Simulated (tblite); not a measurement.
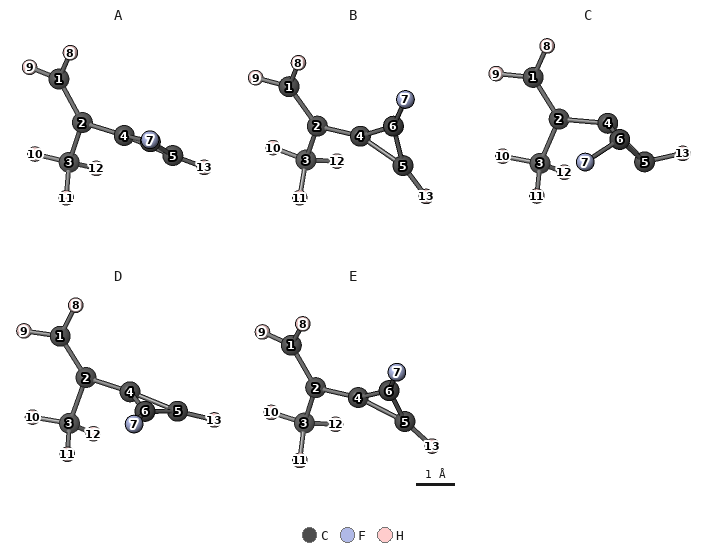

5 geometries from one relaxation of C6H6F (charge +1), in shuffled order. Style: ball-and-stick. Shown at a tilt.

All numbers below come from tblite 0.8.0, GFN2-xTB geometry optimisation, gas phase. 

Order the frames from highest to lowest energy.

Answer. C, D, A, E, B. They are steps 0, 14, 36, 47, 84, at +2.953 eV, +0.515 eV, +0.262 eV, +0.075 eV relative to the last. The largest move after the best rigid fit is that of F7, 2.26 Å. By element the largest moves are F 2.26 Å, H 1.32 Å, C 0.51 Å. Some distances before and after: C6–F7 1.346 → 1.269 Å, C4–C6 1.329 → 1.402 Å, C5–C6 1.426 → 1.360 Å, C2–C4 1.436 → 1.407 Å. Among the angles between lasting bonds that change: C4–C5–H13 119.2° → 149.5°, C4–C6–F7 119.9° → 149.1°, C6–C5–H13 121.0° → 149.8°. The energy falls by 2.953 eV in 84 geometry steps. Cost: 0.37 s on 1 thread of Arm Neoverse V2, with other jobs on the host.
